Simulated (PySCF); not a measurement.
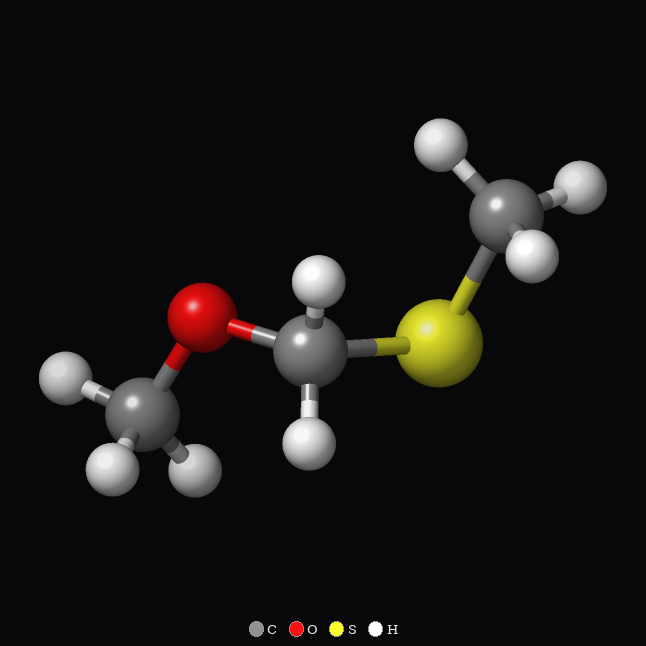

Geometry: a frame of a GFN2-xTB molecular-dynamics simulation, not a minimum. Level of theory: PBE0/pcSseg-1, gas phase (PySCF 2.14.0).

What is the HOMO energy (Kohn–Sham orbital)?

Answer. −6.36 eV.

What is the HOMO–LUMO gap?

Answer. 7.13 eV.

What is the dipole moment?

Answer. 1.29 D.

Time and hardware: the PBE0/pcSseg-1 NMR shielding run behind this (13 atoms in its input) took 28 s of wall time on one thread (processor not recorded).
